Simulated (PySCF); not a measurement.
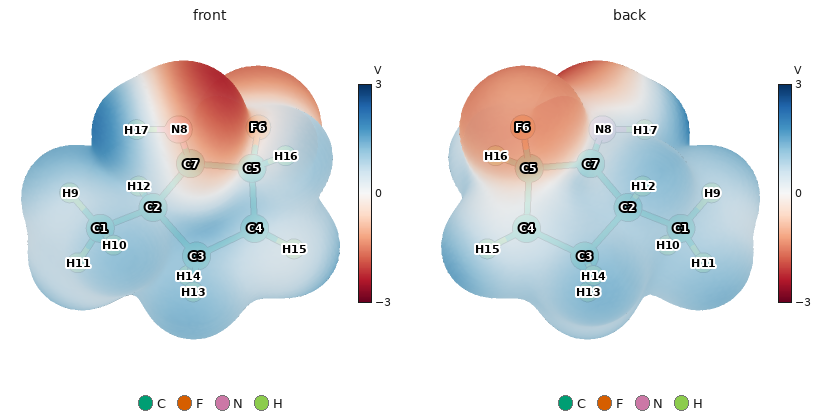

Figure 1: C$_{6}$H$_{9}$FN (SMILES [H]/N=C1/[C@H](F)[CH]C[C@H]1C) (doublet). The molecular electrostatic potential painted on the density surface at 0.004 e/bohr³, seen from the front and from behind; the colour scale runs from red (negative) to blue (positive).

Geometry: GFN2-xTB.

Level of theory: UKS B3LYP, pcH-1 on C F H N, non-relativistic, mean-field spin-orbit, GIAO (PySCF).

```yaml
atoms:
  - { symbol: C, position_ang: [-1.8713, 0.1879, -0.6425] }
  - { symbol: C, position_ang: [-0.5607, -0.4148, -0.1543] }
  - { symbol: C, position_ang: [-0.2776, -0.1788, 1.3396] }
  - { symbol: C, position_ang: [1.1886, -0.0187, 1.4370] }
  - { symbol: C, position_ang: [1.8338, -0.0002, 0.1172] }
  - { symbol: F, position_ang: [2.4853, -1.2313, -0.1583] }
  - { symbol: C, position_ang: [0.6685, 0.1524, -0.8375] }
  - { symbol: N, position_ang: [0.8106, 0.7137, -1.9466] }
  - { symbol: H, position_ang: [-2.0556, -0.0784, -1.6816] }
  - { symbol: H, position_ang: [-1.8443, 1.2736, -0.5619] }
  - { symbol: H, position_ang: [-2.7023, -0.1845, -0.0478] }
  - { symbol: H, position_ang: [-0.5609, -1.4938, -0.3497] }
  - { symbol: H, position_ang: [-0.7928, 0.7303, 1.6808] }
  - { symbol: H, position_ang: [-0.6458, -0.9908, 1.9760] }
  - { symbol: H, position_ang: [1.7276, 0.0093, 2.3638] }
  - { symbol: H, position_ang: [2.6189, 0.7507, -0.0273] }
  - { symbol: H, position_ang: [-0.0291, 0.7854, -2.5170] }
```

Describe the electrostatic potential map.

Answer. The most negative region (about −2.2 V) lies over N8, the most positive (about +2.0 V) over H17. N8 is a likely acceptor of a hydrogen bond.

Time and hardware: the PySCF run behind this (17 atoms in its input) took 65 s of wall time on one thread of Arm Neoverse V2, with a peak memory of 0.96 GiB. The host was shared with other jobs, which can slow a run.
